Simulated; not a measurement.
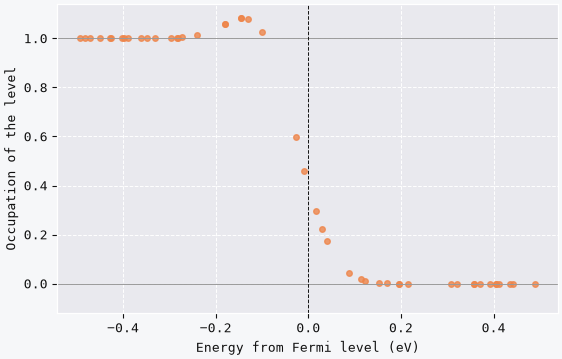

Occupations of the one-electron levels of the k mesh against their energy, from a run on Ba, space group Pm-3m (No. 221), 1 atom in the cell, with the program.

Which smearing scheme was used (Fermi-Dirac, Gaussian, Methfessel-Paxton or cold), and about what width?

Answer. cold (Marzari-Vanderbilt) smearing with a width of 0.1 eV. The occupations overshoot 1 below the Fermi level (up to 1.08) but never turn negative, and they are not symmetric about it.

The run behind this took 17 s of wall time on one thread of Arm Neoverse V1. The host was shared with other jobs. The program was a development build.
